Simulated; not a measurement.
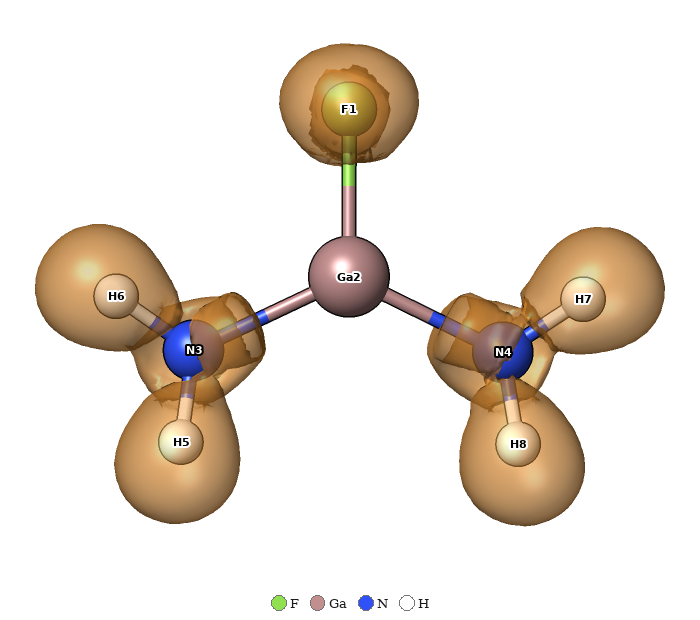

FGaH₄N₂ (SMILES [NH2][Ga]([NH2])[F]). Isosurface of the ELF at 0.8 (orange), seen across its widest extent. Core shells and regions of very low density are left out.

Geometry: r2SCAN-D4/def2-SVP.

These are results of an electronic-structure code, isolated molecule in a Gaussian basis; Kohn-Sham density functional theory, functional PBE0, not measurements.

The calculation's input:

```
basis:
  gaussian:
    orbitals: def2-TZVPD
crystal:
  periodic: [false, false, false]
  atoms:
    - symbol: F
      position_ang: [1.478984, 0.177422, 3.714568]
    - symbol: Ga
      position_ang: [0.757863, 0.360981, 2.122214]
    - symbol: "N"
      position_ang: [1.347279, -0.791397, 0.865370]
    - symbol: "N"
      position_ang: [-0.611143, 1.531658, 2.020128]
    - symbol: H
      position_ang: [1.181330, -0.645400, -0.124023]
    - symbol: H
      position_ang: [2.211743, -1.299263, 1.020699]
    - symbol: H
      position_ang: [-0.744912, 2.208365, 2.764124]
    - symbol: H
      position_ang: [-0.954356, 1.888027, 1.135276]
hamiltonian:
  xc: {name: PBE0}
output:
  forces: true
  orbitals: {seedname: orbitals}
```

Run with:

```sh
dft run input.yaml --threads 2 --pin off --max-ram 4350MiB --events-out events.jsonl --progress --plain --runs-dir runs
```

Where are the electrons localised?

The surface consists of one region wrapped around F (its valence shell) and two joined regions spread over several atoms (H, N), in which their bonds and any lone pairs are merged.

Values along some short contacts:
Ga–F (1.76 Å): the ELF peaks at about 0.80 in the valence shell of F, 0.5 Å from its nucleus, and is about 0.20 at the midpoint. Ga–N (1.80 Å): the ELF peaks at about 0.85 in the valence shell of N, 0.6 Å from its nucleus, and is about 0.30 at the midpoint.

Time and hardware: the run behind this (8 atoms in its input) took 6.3 s (wall time) on 2 threads of Arm Neoverse V1. The host was shared, and the program was a development build.
